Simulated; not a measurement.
## Geometry relaxation of TiHSBrF₂

System: TiHSBrF₂.
Method: RKS PBE0-D4/def2-SVP.

The input holds or restrains some coordinates. It belongs to a series of runs on one base structure; here: pulled along the bonds that form and break, towards end B. Figures and captions count atoms from 1; the log counts them from 0 in places.

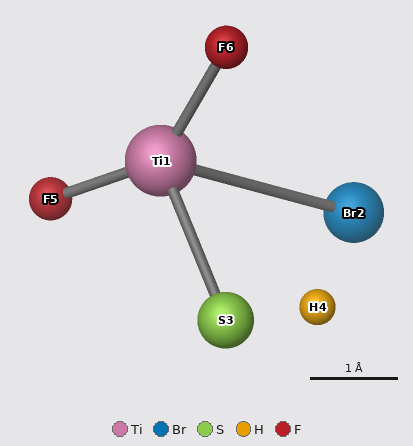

The starting structure (ball-and-stick view, seen at a tilt; atoms are numbered from 1 in the order of the input). Sticks mark near contacts. Bond lengths as drawn: Br–Ti 3.09 Å, F–Ti 1.68 Å and S–Ti 2.23 Å.

### Input file
```yaml
crystal:
  periodic: [false, false, false]
  atoms:
    - { symbol: Ti, position_ang: [-0.8529, 0.2506, 0.3258] }
    - { symbol: Br, position_ang: [2.1503, 0.875, -0.0654] }
    - { symbol: S, position_ang: [-0.3467, -1.6422, -0.7393] }
    - { symbol: H, position_ang: [1.2198, -0.779, -0.6795] }
    - { symbol: F, position_ang: [-1.4072, 1.3518, -0.8195] }
    - { symbol: F, position_ang: [-0.7633, -0.0563, 1.9779] }
basis:
  gaussian: { orbitals: def2-SVP }
hamiltonian:
  xc: pbe0
  dispersion: d4
relax:
  f_tol: 0.15
  max_steps: 25
  restrain:
    - { distance: [3, 1], at: 1.51, k: 30.0 }
    - { distance: [0, 1], at: 4.1, k: 30.0 }
    - { distance: [3, 2], at: 2.66, k: 30.0 }
```

Command:
```bash
dft run input.yaml --threads 2 --pin off --max-ram 3072MiB --backend cpu --events-out ev --progress --plain --runs-dir out
```

### What the program printed
```
The last accepted step is kept in [file] (removed where the run ends without a failure and the disk answers)
Engine: dft, aarch64-unknown-linux-gnu
Functional definition: PBE0
  parameter a = 0.25
  parameter kappa = 0.804
  parameter beta = 0.06672455060314922
  exchange = (1 - a)*pbe_x(kappa = kappa, mu = beta*pi^2/3) + a*exact_x
  correlation = pbe_c(beta = beta)
1226 factors; integrals over basis functions are off by at most 2.9e-4 eV
mean field evaluation 1: about -109401.9075 eV, gradient 5.8e1 eV
mean field evaluation 2: about -109005.2988 eV, gradient 4.2e2 eV
mean field evaluation 4: about -109403.1495 eV, gradient 5.0e1 eV
mean field evaluation 8: about -109409.1882 eV, gradient 1.2e-1 eV
mean field evaluation 16: about -109409.2295 eV, gradient 9.9e-4 eV
mean field -109409.22952165 eV, -4020.7150246814 hartree, gradient 8.8e-5 eV, S^2 0.000000; 0 other end points of the search recorded, 0 dependent functions left out
the calculation of the forces begins
reference -109409.22959510 eV, -4020.7150273807 hartree; 46, 46 occupied and 68, 68 virtual orbitals, 1226 factors
relax step   1: F+E_penalty+E_count = -109409.39105209 eV  Δ(F+E_penalty+E_count) = +0.000e0 eV  max|allowed force component| = 3.945e0 eV/Å  E_restraint = 30.12061405 eV  max|allowed force component, restraints' pulls added| = 2.839e1 eV/Å  Δτ_max = 0.0000 Å  (33 SCF iters, accepted)
  distance H 3 - Br 1 = 1.9947 Å
  distance Ti 0 - Br 1 = 3.0923 Å
  distance H 3 - S 2 = 1.7896 Å
these checks for a lower state are left out or cut short: starts, cluster_reference, orbital_swaps, neighbouring_geometries, increment
1226 factors; integrals over basis functions are off by at most 2.7e-4 eV
mean field -109408.82065911 eV, -4020.6999992602 hartree, gradient 2.1e-5 eV, S^2 0.000000; 0 other end points of the search recorded, 0 dependent functions left out
[... from here on the field's lines of each further geometry are left out, up to the last ...]
relax step   2: F+E_penalty+E_count = -109408.97909638 eV  Δ(F+E_penalty+E_count) = +4.120e-1 eV  max|allowed force component| = 3.693e0 eV/Å  E_restraint = 14.08998027 eV  max|allowed force component, restraints' pulls added| = 1.976e1 eV/Å  Δτ_max = 0.1963 Å  (46 SCF iters, accepted)
relax step   3: F+E_penalty+E_count = -109409.27570851 eV  Δ(F+E_penalty+E_count) = -2.966e-1 eV  max|allowed force component| = 3.272e0 eV/Å  E_restraint = 4.50162511 eV  max|allowed force component, restraints' pulls added| = 1.177e1 eV/Å  Δτ_max = 0.1959 Å  (44 SCF iters, accepted)
relax step   4: F+E_penalty+E_count = -109409.68736388 eV  Δ(F+E_penalty+E_count) = -4.117e-1 eV  max|allowed force component| = 1.185e0 eV/Å  E_restraint = 0.38600896 eV  max|allowed force component, restraints' pulls added| = 3.612e0 eV/Å  Δτ_max = 0.1949 Å  (43 SCF iters, accepted)
relax step   5: F+E_penalty+E_count = -109409.77761219 eV  Δ(F+E_penalty+E_count) = -9.025e-2 eV  max|allowed force component| = 1.753e0 eV/Å  E_restraint = 0.02019526 eV  max|allowed force component, restraints' pulls added| = 1.659e0 eV/Å  Δτ_max = 0.1967 Å  (42 SCF iters, accepted)
relax step   6: F+E_penalty+E_count = -109409.83213429 eV  Δ(F+E_penalty+E_count) = -5.452e-2 eV  max|allowed force component| = 9.170e-1 eV/Å  E_restraint = 0.01356088 eV  max|allowed force component, restraints' pulls added| = 2.190e-1 eV/Å  Δτ_max = 0.1981 Å  (37 SCF iters, accepted)
relax step   7: F+E_penalty+E_count = -109409.84689723 eV  Δ(F+E_penalty+E_count) = -1.476e-2 eV  max|allowed force component| = 8.289e-1 eV/Å  E_restraint = 0.01933083 eV  max|allowed force component, restraints' pulls added| = 4.501e-1 eV/Å  Δτ_max = 0.1150 Å  (42 SCF iters, accepted)
relax step   8: F+E_penalty+E_count = -109409.88629897 eV  Δ(F+E_penalty+E_count) = -3.940e-2 eV  max|allowed force component| = 8.144e-1 eV/Å  E_restraint = 0.01621765 eV  max|allowed force component, restraints' pulls added| = 1.321e-1 eV/Å  Δτ_max = 0.2000 Å  (41 SCF iters, accepted)
relax step   9: F+E_penalty+E_count = -109409.75534536 eV  Δ(F+E_penalty+E_count) = +1.310e-1 eV  max|allowed force component| = 1.410e0 eV/Å  E_restraint = 0.00944431 eV  max|allowed force component, restraints' pulls added| = 1.369e0 eV/Å  Δτ_max = 0.1950 Å  (41 SCF iters, rejected (line search))
relax step  10: F+E_penalty+E_count = -109409.89187765 eV  Δ(F+E_penalty+E_count) = -5.579e-3 eV  max|allowed force component| = 9.182e-1 eV/Å  E_restraint = 0.01552594 eV  max|allowed force component, restraints' pulls added| = 2.071e-1 eV/Å  Δτ_max = 0.0593 Å  (36 SCF iters, accepted)
the calculation of the forces begins
reference -109409.76057717 eV, -4020.7345406116 hartree; 46, 46 occupied and 68, 68 virtual orbitals, 1226 factors
relax step  11: F+E_penalty+E_count = -109409.89596179 eV  Δ(F+E_penalty+E_count) = -4.084e-3 eV  max|allowed force component| = 8.800e-1 eV/Å  E_restraint = 0.01583030 eV  max|allowed force component, restraints' pulls added| = 5.490e-2 eV/Å  Δτ_max = 0.0398 Å  (36 SCF iters, accepted)
  distance H 3 - Br 1 = 1.4788 Å
  distance Ti 0 - Br 1 = 4.0909 Å
  distance H 3 - S 2 = 2.6604 Å
```

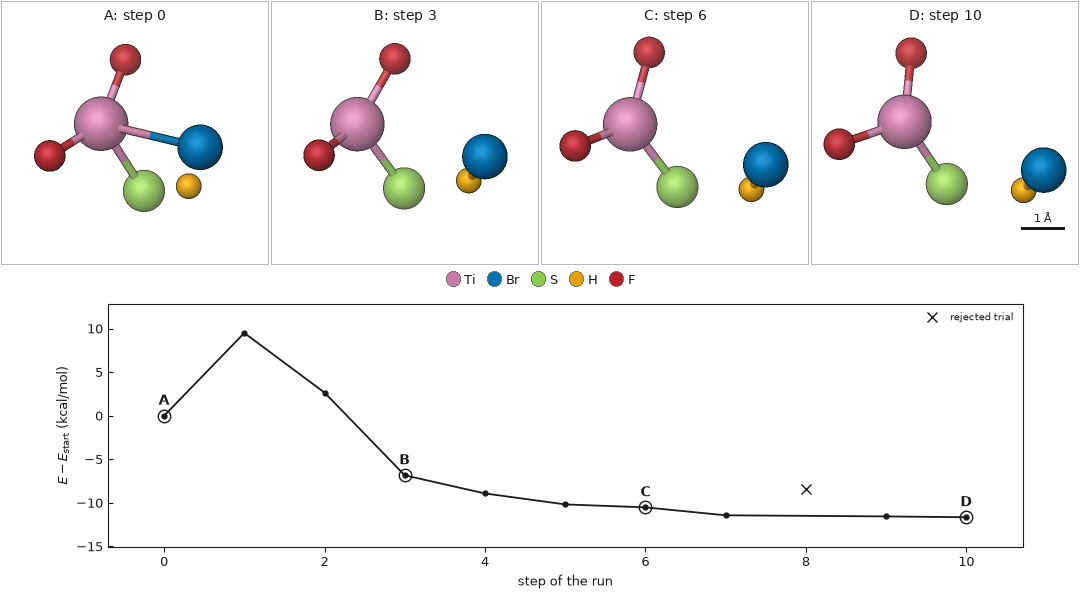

Frames of the restrained relaxation (ball-and-stick view, seen at a tilt) above the curves, on which the letters mark them (the first geometry is step 0 here and step 1 in the log).

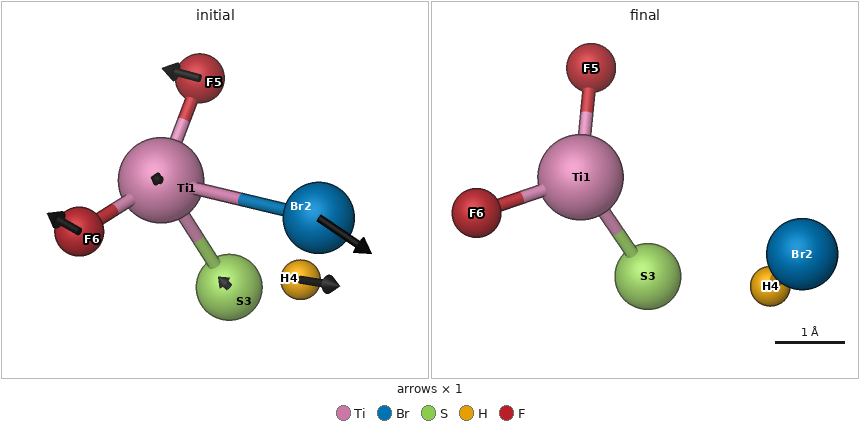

Before (left) and after (right) the restrained relaxation, at one scale (ball-and-stick view, seen at a tilt). The black arrows give the displacements, at true length. The largest move after the best rigid fit is that of Br2, 0.96 Å. By element the largest moves are Br 0.96 Å, H 0.81 Å, F 0.65 Å, S 0.23 Å, Ti 0.20 Å. Among the contacts that change: Ti1–Br2 3.092 → 4.091 Å, Br2–H4 1.995 → 1.479 Å, Ti1–S3 2.230 → 2.059 Å, Ti1–F5 1.683 → 1.746 Å. New bonds form: Br2–H4 (1.99 → 1.48 Å). Bonds break: Ti1–Br2 (3.09 → 4.09 Å). Among the angles that change: F5–Ti1–F6 143.6° → 120.1°, S3–Ti1–F5 107.8° → 113.9°. After 10 geometry steps the energy has fallen by 11.6 kcal/mol. The largest force component goes from 3.9 to 0.88 eV/Å. The line search rejected the trial step at point 8 (counted from 0) and went back. (Atoms are counted from 1 in the order of the input.)

```
1226 factors; integrals over basis functions are off by at most 8.1e-4 eV
mean field -109409.76050559 eV, -4020.7345379810 hartree, gradient 1.8e-5 eV, S^2 0.000000; 1 other end points of the search recorded, 0 dependent functions left out
the calculation of the forces begins
reference -109409.76057717 eV, -4020.7345406116 hartree; 46, 46 occupied and 68, 68 virtual orbitals, 1226 factors
Total energy: -109409.89603337 eV, -4020.7395185354 hartree
Atom 0 at    -1.046259     0.217735     0.358201 Å, force     0.283187    -0.032984    -0.049633 eV/Å
Atom 1 at     2.956144     0.545491    -0.421972 Å, force    -0.880029    -0.728979    -0.161254 eV/Å
Atom 2 at    -0.475723    -1.494546    -0.633765 Å, force     0.030622     0.022510     0.003144 eV/Å
Atom 3 at     2.004578    -0.539006    -0.746476 Å, force     0.600651     0.694637     0.209851 eV/Å
Atom 4 at    -2.020276     1.302024    -0.602512 Å, force    -0.017263     0.012562     0.028449 eV/Å
Atom 5 at    -1.418465    -0.031798     2.046524 Å, force    -0.017168     0.032253    -0.030557 eV/Å
Dipole moment:     0.136998     0.346226     0.143031 e Å
```

### Trajectory as extended XYZ (Å, eV, eV/Å), 11 frames, from step=1 to step=11
```
6
Properties=species:S:1:pos:R:3:forces:R:3 step=1 energy=-109409.39105
Ti   -0.8529    0.2506    0.3258    3.9450  -2.9387  -2.3854
Br    2.1503    0.8750   -0.0654   -1.7320  -1.0851  -0.1369
S    -0.3467   -1.6422   -0.7393    0.8524   1.6922   0.6374
H     1.2198   -0.7790   -0.6795   -1.2512   0.3531   0.4752
F    -1.4072    1.3518   -0.8195   -1.2756   1.7905  -0.8939
F    -0.7633   -0.0563    1.9779   -0.5387   0.1881   2.3035
6
Properties=species:S:1:pos:R:3:forces:R:3 step=2 energy=-109408.97910
Ti   -1.0024    0.1884    0.3294    2.6060  -3.6931  -2.4719
Br    2.2819    0.8383   -0.1148   -1.8980  -2.0715  -0.5962
S    -0.4551   -1.6911   -0.7381   -0.1110   2.1972   1.1165
H     1.3613   -0.6470   -0.6467    0.3456   1.6977   0.7757
F    -1.4170    1.3646   -0.8236   -0.7478   1.5347  -0.6180
F    -0.7686   -0.0534    1.9938   -0.1948   0.3350   1.7939
6
Properties=species:S:1:pos:R:3:forces:R:3 step=3 energy=-109409.27571
Ti   -1.1534    0.1171    0.3288    1.5648  -3.2719  -2.0287
Br    2.3924    0.7950   -0.1626   -1.7821  -2.2035  -0.6911
S    -0.5575   -1.7211   -0.7290   -0.6335   2.2093   1.2454
H     1.5045   -0.5170   -0.6153    1.2010   2.0397   0.7463
F    -1.4185    1.3746   -0.8251   -0.2609   0.7926  -0.0114
F    -0.7675   -0.0486    2.0031   -0.0893   0.4338   0.7395
6
Properties=species:S:1:pos:R:3:forces:R:3 step=4 energy=-109409.68736
Ti   -1.3227    0.0211    0.3201    1.1089  -1.1852  -0.8754
Br    2.5166    0.7527   -0.2131   -1.0154  -1.1744  -0.3529
S    -0.6405   -1.6992   -0.6989   -0.5212   1.1202   0.6763
H     1.6379   -0.4088   -0.5920    0.8268   1.0965   0.3583
F    -1.4185    1.3726   -0.8106   -0.0742  -0.2126   0.6432
F    -0.7727   -0.0384    1.9946   -0.3248   0.3555  -0.4495
6
Properties=species:S:1:pos:R:3:forces:R:3 step=5 energy=-109409.77761
Ti   -1.3065   -0.0414    0.2859   -0.1619   1.7531   0.8931
Br    2.6698    0.6901   -0.2801   -0.8014  -0.8335  -0.2313
S    -0.5956   -1.6578   -0.6906    0.4121  -0.8501  -0.5202
H     1.7702   -0.4289   -0.6325    0.6476   0.7704   0.2358
F    -1.5848    1.4071   -0.7114    0.1059  -0.7609   0.4813
F    -0.9530    0.0308    2.0287   -0.2023  -0.0791  -0.8586
6
Properties=species:S:1:pos:R:3:forces:R:3 step=6 energy=-109409.83213
Ti   -1.3179    0.0085    0.3142    0.1888   0.2184   0.0931
Br    2.6811    0.6695   -0.2969   -0.7082  -0.9170  -0.2960
S    -0.5160   -1.6016   -0.6757    0.0471  -0.1212  -0.0737
H     1.9184   -0.5257   -0.7214    0.5384   0.8908   0.3230
F    -1.6886    1.4097   -0.6709   -0.0096  -0.0844   0.0842
F    -1.0770    0.0395    2.0507   -0.0565   0.0134  -0.1306
6
Properties=species:S:1:pos:R:3:forces:R:3 step=7 energy=-109409.84690
Ti   -1.2306    0.0475    0.3150    0.1094   0.5093   0.2019
Br    2.7613    0.6322   -0.3328   -0.7541  -0.8289  -0.2413
S    -0.4894   -1.5938   -0.6802    0.0092  -0.0523  -0.0250
H     1.9441   -0.5325   -0.7298    0.5470   0.7947   0.2730
F    -1.8013    1.4084   -0.6482    0.1083  -0.3544   0.1724
F    -1.1840    0.0380    2.0760   -0.0198  -0.0683  -0.3809
6
Properties=species:S:1:pos:R:3:forces:R:3 step=8 energy=-109409.88630
Ti   -1.1093    0.1806    0.3518    0.2771   0.0829  -0.0579
Br    2.8975    0.5678   -0.3928   -0.8144  -0.7789  -0.2035
S    -0.4643   -1.5032   -0.6443   -0.0260   0.0174   0.0152
H     2.0236   -0.5654   -0.7614    0.5634   0.7588   0.2522
F    -1.9879    1.3394   -0.6276    0.0362  -0.1110   0.1260
F    -1.3596   -0.0192    2.0743   -0.0364   0.0308  -0.1321
6
Properties=species:S:1:pos:R:3:forces:R:3 step=9 energy=-109409.75534 accepted=F
Ti   -0.9744    0.3169    0.3873   -1.4101  -0.2422   0.1196
Br    3.0355    0.5049   -0.4541   -0.9785  -0.8033  -0.1774
S    -0.4606   -1.4203   -0.6067    0.0627   0.4405   0.2091
H     2.0607   -0.5708   -0.7695    0.6914   0.7885   0.2370
F    -2.1459    1.2540   -0.6107    1.1177  -0.6910   0.9803
F    -1.5152   -0.0847    2.0538    0.5169   0.5075  -1.3687
6
Properties=species:S:1:pos:R:3:forces:R:3 step=10 energy=-109409.89188
Ti   -1.0622    0.1985    0.3510    0.3180   0.0317  -0.0543
Br    2.9353    0.5566   -0.4101   -0.9182  -0.7736  -0.1750
S    -0.4845   -1.5094   -0.6403    0.0390  -0.0286  -0.0248
H     1.9828   -0.5308   -0.7357    0.6398   0.7338   0.2204
F    -1.9921    1.3151   -0.6186   -0.0334   0.0047   0.0434
F    -1.3793   -0.0301    2.0537   -0.0453   0.0320  -0.0098
6
Properties=species:S:1:pos:R:3:forces:R:3 step=11 energy=-109409.89596
Ti   -1.0463    0.2177    0.3582    0.2832  -0.0330  -0.0496
Br    2.9561    0.5455   -0.4220   -0.8800  -0.7290  -0.1613
S    -0.4757   -1.4945   -0.6338    0.0306   0.0225   0.0031
H     2.0046   -0.5390   -0.7465    0.6007   0.6946   0.2099
F    -2.0203    1.3020   -0.6025   -0.0173   0.0126   0.0284
F    -1.4185   -0.0318    2.0465   -0.0172   0.0323  -0.0306
```

### Summary

| quantity | value |
| --- | --- |
| outcome | converged under the restraints of the input |
| total energy | −109409.8960 eV |
| mean-field energy | −109409.7606 eV |
| largest force (length of the vector) at the end, held atoms and coordinates included | 1.154 eV/Å |
| hardware | 2 threads of Arm Neoverse N1, 24 GiB of memory available, shared host |
| wall time | 94 s (CPU time 3 min) |
| peak memory | 0.32 GiB |
